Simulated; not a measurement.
ClF3H6O2Si2

```xyz
14

Si   -0.2526    0.5814    1.1177
O    -0.0178   -0.1345   -0.5122
Si   -1.1060   -0.1862   -1.7956
F    -0.0526    2.0558    0.5549
F    -0.2315    0.9986    2.6934
Cl   -2.1830   -0.1493    1.2023
H     1.8584   -0.6574    0.6716
O     1.2270   -0.3182    1.4886
H     1.1009   -0.5462   -0.7158
F     2.1555   -0.9136   -0.5454
H    -1.9489   -1.3975   -1.7065
H    -0.2448   -0.2561   -3.0001
H    -1.9217    1.0455   -1.7980
H     1.6170   -0.1222    2.3454
```

A transition-state structure; geometry: PBE0-D4/def2-TZVP.

Computed with RKS PBE0-D4/def2-TZVPP.

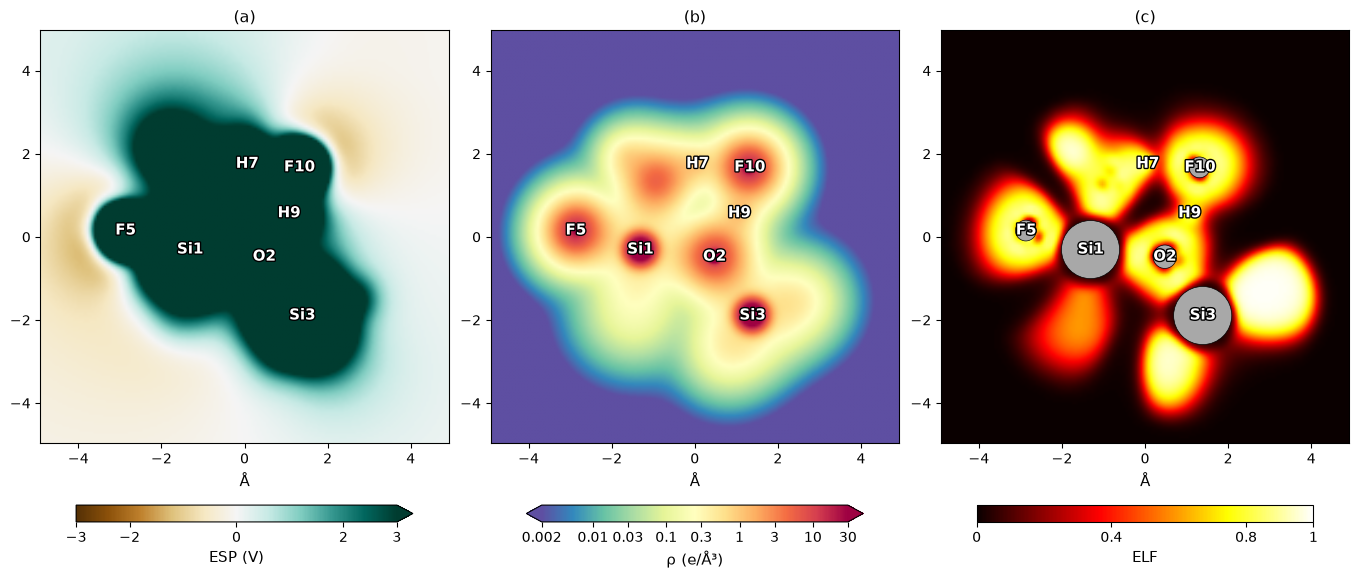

Figure 1. (a) molecular electrostatic potential; (b) electron density; (c) ELF on the plane of atoms Si1, O2 and Si3. Grey discs cover the atomic cores in the ELF map.

Read the bonding off the picture.

The plane passes through Si, O, F and H nuclei. F10···H9 (1.13 Å): the density falls to about 1.3 e/Å³ on the way; the ELF peaks at about 0.85 between the atoms. Si–O (1.68 Å): ρ is about 1.1 e/Å³ halfway; the ELF peaks at about 0.90 between the atoms, as expected for a shared but strongly polarised pair. Si–O (1.80 Å): ρ at the midpoint is about 0.86 e/Å³; the ELF peaks at about 0.90 between the atoms, as expected for a polar covalent bond. The ELF also peaks beside F5 and F10, away from the bonds: lone-pair regions. In this plane, outside the dense part of the molecule, the potential is most negative (−1.2 V) near F5.

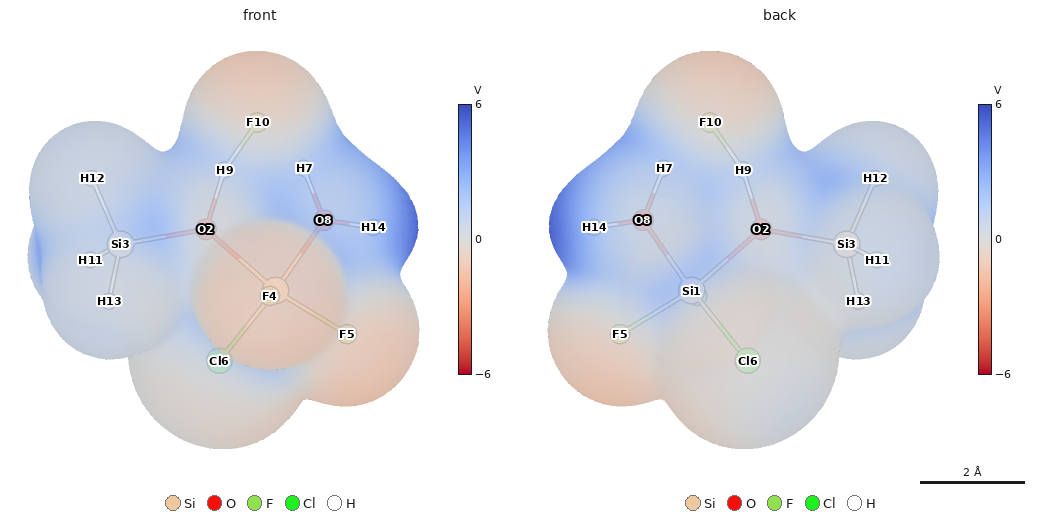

Figure 2. The molecular electrostatic potential painted on the density surface at 0.004 e/bohr³, seen from the front and from behind; red is negative and blue positive.

Describe the electrostatic potential map.

The most negative region (about −1.2 V) lies over F5, the most positive (about +4.9 V) over H14. Cl6 shows a σ-hole: about +0.4 V at the tip opposite its bond, against about −0.1 V on its flanks.

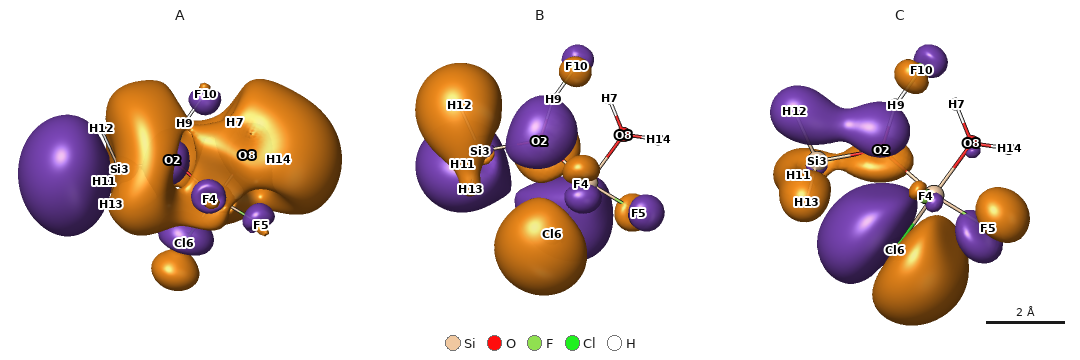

Figure 3. Three frontier orbitals at ±0.05 Å⁻³ᐟ² (orange and purple are the two phases), in no order.

Order the three orbitals by energy and name them.

B is the HOMO−1 (−9.48 eV). It lies mainly on Cl6 (about 35 %), O2 (about 20 %), Si3 (about 15 %), H11 (about 10 %) and H12 (about 10 %). C is the HOMO (−9.17 eV). It lies mainly on Cl6 (about 80 %); largely a lone pair of Cl6. A is the LUMO (−0.31 eV). By Hirshfeld shares it lies mainly on Si3 (about 35 %), H14 (about 15 %), Si1 (about 10 %) and O8 (about 5 %).

What is the HOMO–LUMO gap?

8.86 eV between the orbital energies.

The PBE0-D4/def2-TZVPP run behind this (14 atoms in its input) took 2.7 s (wall time) on one NVIDIA H100 GPU, with 4 threads of AMD EPYC 7R13. Launch command: `dft run in.yaml --threads 4 --pin off --events-out ev --progress --plain --max-ram 66560MiB --backend cuda --devices 0, --max-vram 37GiB`. The host and GPU were shared, so the time is rough. The program was a development build.
